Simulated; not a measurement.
armchair BP nanoribbon (N = 10, H edges): electronic bands.

Level of theory: DFT PBE, plane waves, PAW; relaxation at a fixed period. Settings: stretch 0.98, cutoff 420 eV, 1×1×11 k-mesh, Fermi-Dirac occupations, smearing width 0.05 eV, PAW set soft 2. Values taken over the cell's volume include its vacuum. The program's warnings: stress SCF threshold loose.

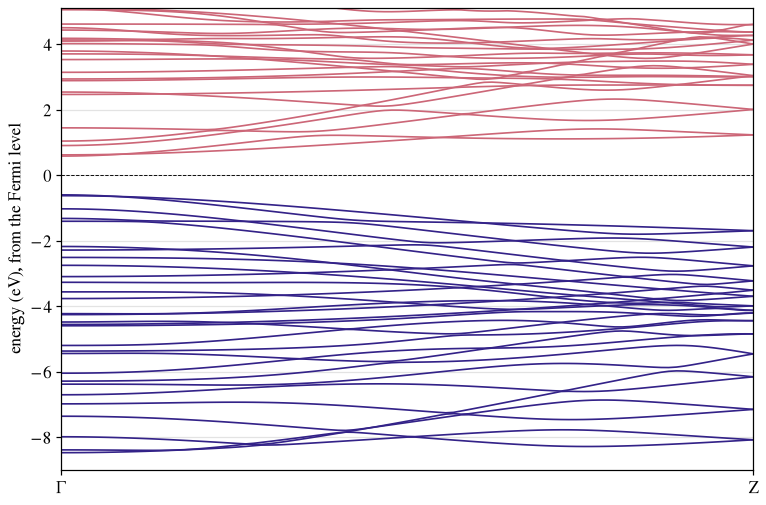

Electronic bands along the path; lines of filled and empty bands in two colours.

Q: Describe the result.

The 84 valence electrons fill 42 bands exactly, which allows a gap. The path shows a direct gap of 1.18 eV (valence top at Γ, conduction bottom at Γ).

Measured cost: 2.7 min on 4 threads of Arm Neoverse V1, shared host (relaxation of atoms and bands, PBE, B5P5H2, 24 atoms, k-mesh 1×1×11, cutoff 420 eV).

[Hosts, paths, dates, database ids (printed as entryN), source tags and the programs' standing remarks are cut or masked in the printed files.]
